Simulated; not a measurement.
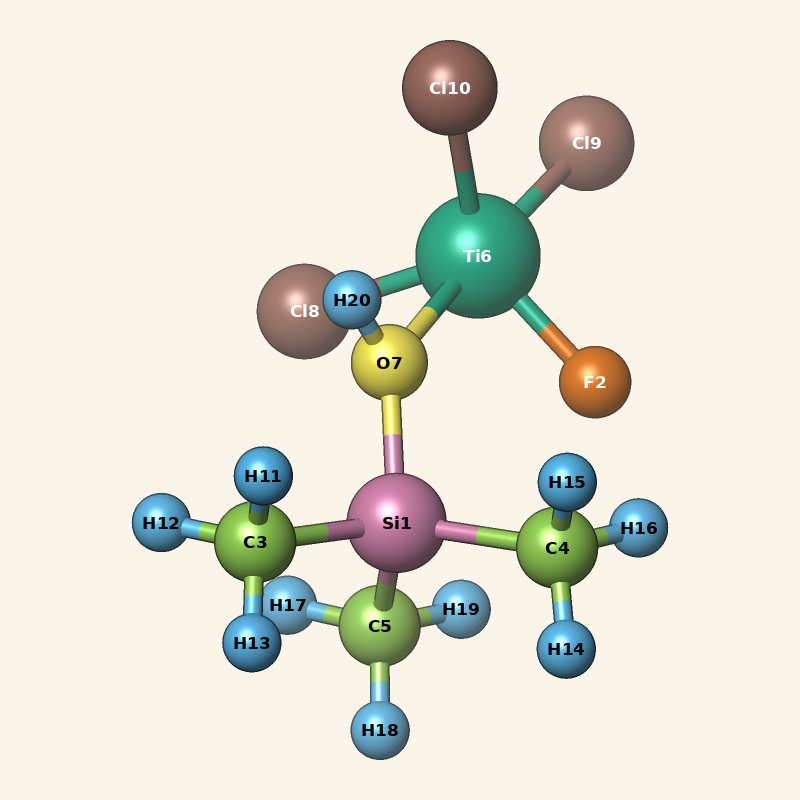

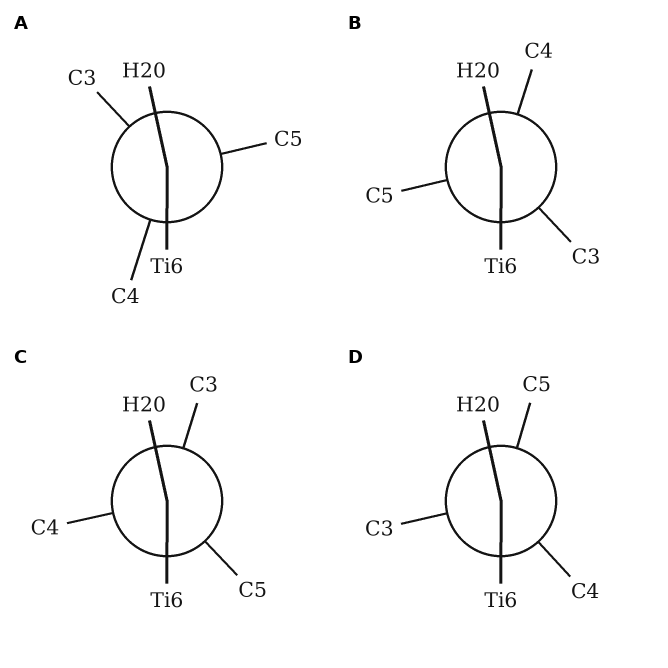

Atoms fade into the background with distance from the viewer. Bonds that would overlap in a projection are set slightly apart. Charge 0, singlet. The geometry was computed by an optimisation with PBE0-D4/def2-TZVP. No frequency run is at hand to confirm it as a minimum.

> Which Newman projection shows the view along O7–Si1, with O7 in front?

C. The torsion angle Ti6–O7–Si1–C3 is −163°, antiperiplanar (anti).

The PBE0-D4/def2-TZVP run behind this (20 atoms in its input) took 45 s of wall time on one NVIDIA H100 GPU, with 11 threads of AMD EPYC 7R13. The host was shared, so the time is rough. The program was a development build.
